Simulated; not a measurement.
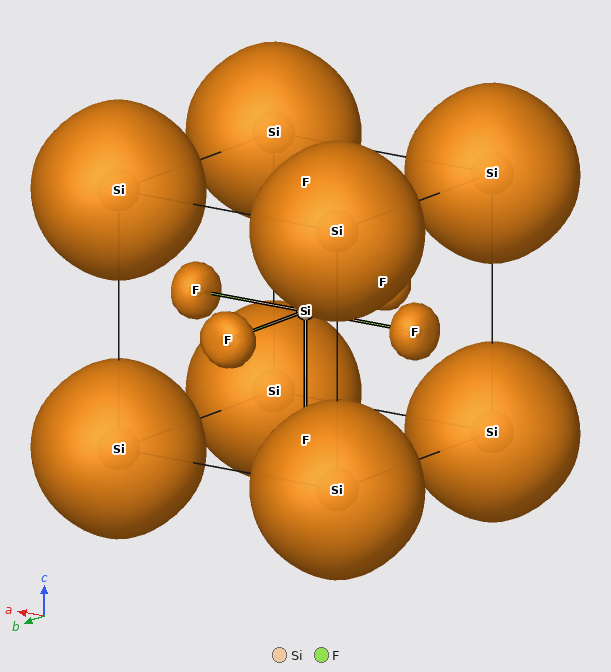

Figure. Si2F3. Isosurface of the spin density (up minus down) at +0.03 e/Å³ (orange), seen at an oblique angle. Sticks mark near contacts.

Space group Pm-3m; a structure generated by program, which may or may not match a known phase; spin-polarised.

Computed with DFT PBE, scalar-relativistic, plane waves, PAW.

The density is the valence pseudo-density of a PAW calculation; it isn't the true density close to the nuclei.

```
Si F
1.0
     4.24602    0.00000    0.00000
     0.00000    4.24602    0.00000
     0.00000    0.00000    4.24602
Si F
2 3
Cartesian
  0.0000 0.0000 0.0000
  2.1230 2.1230 2.1230
  0.0000 2.1230 2.1230
  2.1230 0.0000 2.1230
  2.1230 2.1230 0.0000
```

Question: Where is the spin, and how is it ordered?

Answer: The largest spin moments sit on Si: +0.6 μB in one cell of 5 atoms: parallel main moments, as they must be, since the calculation's own cell holds one magnetic site. The cell of the calculation (5 atoms) carries 1.1 μB of net spin moment.

The PBE cell relaxation behind this (5 atoms in its input) took 2 min on one thread of Intel Xeon at 2.5 GHz (Skylake/Cascade Lake), with a peak memory of 0.46 GiB. The host was shared, and the program was a development build.
